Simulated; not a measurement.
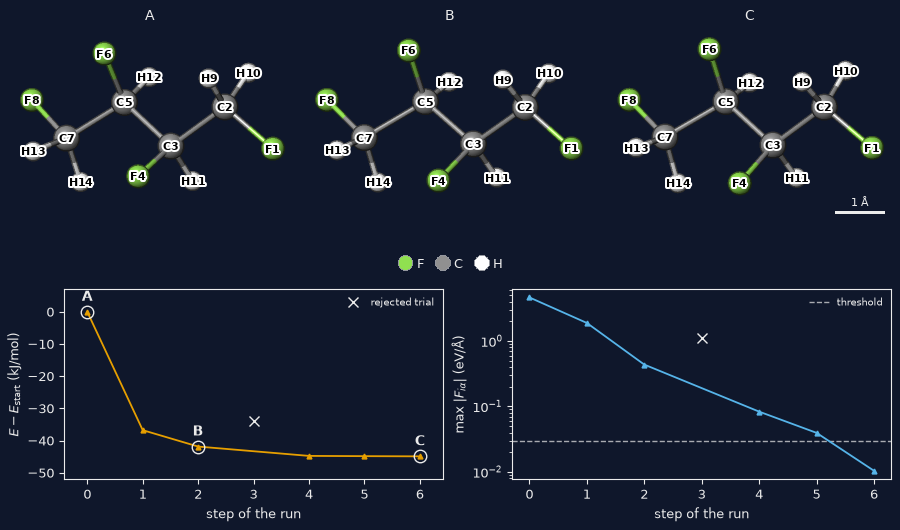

Frames of a relaxation of C₄H₆F₄ (coarse preliminary run), marked on the history of the run. The picture is a ball-and-stick view, seen at a tilt.

The start comes from a force field.

The calculation used RKS PBE-D4/def2-SVP.

The input:
```yaml
crystal:
  periodic: [false, false, false]
  atoms:
    - {symbol: F, position_ang: [-1.547600, -1.526800, 2.076200]}
    - {symbol: C, position_ang: [-0.856300, -0.408900, 1.678700]}
    - {symbol: C, position_ang: [-0.504700, -0.568900, 0.206400]}
    - {symbol: F, position_ang: [-1.514500, -0.382600, -0.549300]}
    - {symbol: C, position_ang: [0.580600, 0.438200, -0.212000]}
    - {symbol: F, position_ang: [0.152200, 1.710200, 0.155300]}
    - {symbol: C, position_ang: [0.840600, 0.417600, -1.688900]}
    - {symbol: F, position_ang: [1.963800, 1.168200, -1.985300]}
    - {symbol: H, position_ang: [-1.459200, 0.504300, 1.879700]}
    - {symbol: H, position_ang: [0.029200, -0.367900, 2.352000]}
    - {symbol: H, position_ang: [-0.131400, -1.590600, 0.055500]}
    - {symbol: H, position_ang: [1.538400, 0.280300, 0.355600]}
    - {symbol: H, position_ang: [-0.071400, 0.886100, -2.255600]}
    - {symbol: H, position_ang: [0.967300, -0.588400, -2.039400]}
basis:
  gaussian: {orbitals: def2-SVP}
hamiltonian: {xc: pbe, dispersion: d4}
relax: {f_tol: 0.03, max_steps: 200}
```

Launched with:
```bash
dft run in.yaml --threads 2 --pin off --events-out ev --progress --plain --max-ram 32768MiB --backend cpu
```

**What happens along the run?**

F6 moves most after the best rigid fit: 0.16 Å. Largest moves by element: F 0.16 Å, H 0.16 Å, C 0.08 Å. Among the contacts that change: C3–F4 1.275 → 1.396 Å, C7–H13 1.171 → 1.111 Å, C7–H14 1.073 → 1.114 Å, C5–C7 1.500 → 1.518 Å. Bond angles that change, for instance: F1–C2–H10 104.8° → 109.4°, C3–C2–H10 113.9° → 109.7°, C3–C2–H9 112.7° → 109.1°. After 5 accepted moves (6 points after the start) the energy has fallen by 44.9 kJ/mol. Largest force component: 4.6 eV/Å at the start, 0.01 eV/Å at the end. The line search rejected the trial step at point 3 of the run, counted from 0. The run took about 40 core-seconds on a shared host. From step 0 to 2: F1 moves most (0.18 Å), energy −41.8 kJ/mol. From step 2 to 6: H10 moves most (0.09 Å), energy −3.04 kJ/mol.

```csv
step,"E − E(0), kJ/mol","largest force component, eV/Å",note
0,0.00,4.6469,
1,-36.74,1.8922,
2,-41.83,0.4372,
3,-33.77,1.0963,rejected
4,-44.73,0.0834,
5,-44.81,0.0395,
6,-44.87,0.0104,
```

Hardware used: 2 threads of AMD EPYC 7R13. The machine was shared, and the program was a development build.
